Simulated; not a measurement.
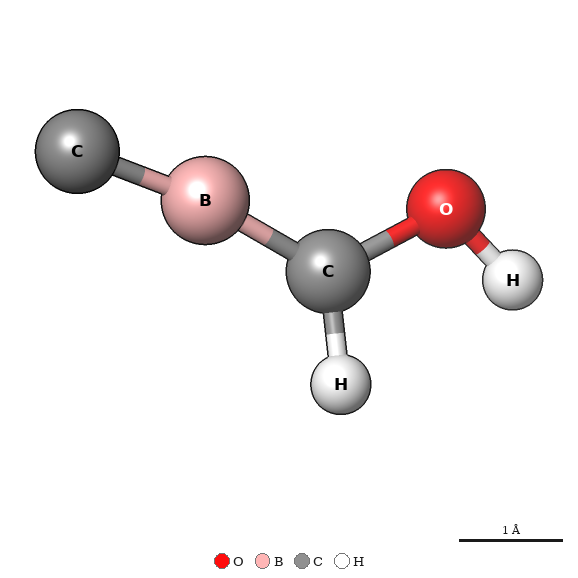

The picture shows a molecular structure as a ball-and-stick model. Every bond is drawn as one stick, whatever its order.

The species has charge −1 and is a spin singlet. The computed structure is the end point of a PBE-D4/def2-SVPD optimisation. No frequency run is at hand to confirm it as a minimum.

Identify the structure.

Formula C2H2BO(-). The point group is Cs. All atoms lie on one plane. Coordination, clear cases only: 1 O bent; 1 C trigonal planar.

Run time: the calculation behind this (6 atoms in its input) needed 20 s of wall time on 2 threads of Arm Neoverse V2. The host was shared, so the time is rough. The program was a development build.
